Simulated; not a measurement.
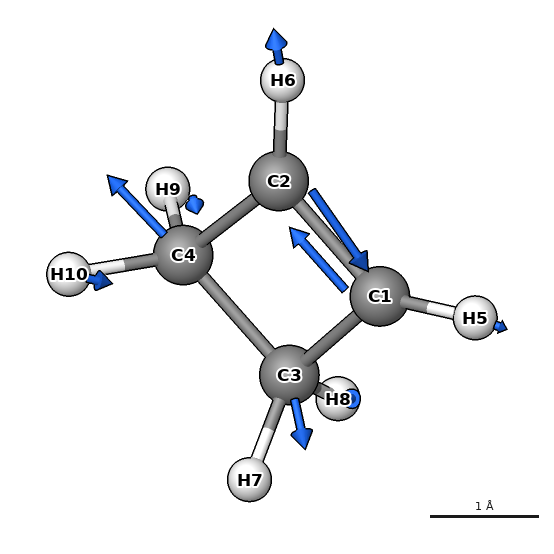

Arrows show the forces on the atoms, 0.2 Å of arrow for 1 eV/Å; forces under a tenth of the largest aren't drawn. Level of theory: R-MP2 (4 frozen)/def2-SVP.

> On which atom is the force largest, and how large is it?

On C2: 4.73 eV/Å.

> Along which bond is the force strongest?

C1–C2, now 1.422 Å: the forces pull its atoms together, so a first step downhill shortens it.

List the force components in the frame of the picture (x right, y up, z towards the viewer), in eV/Å.

| atom | Fx | Fy | Fz |
| --- | --- | --- | --- |
| C1 | −2.64 | 2.97 | 0.20 |
| C2 | 2.66 | −3.80 | −0.91 |
| C3 | 0.51 | −2.36 | 1.01 |
| C4 | −2.69 | 2.83 | −0.37 |
| H5 | 0.63 | −0.23 | 0.05 |
| H6 | −0.29 | 1.63 | 0.95 |
| H7 | −0.18 | 0.02 | −0.06 |
| H8 | 0.55 | 0.00 | −1.13 |
| H9 | 0.22 | −0.79 | 0.74 |
| H10 | 1.22 | −0.26 | −0.49 |
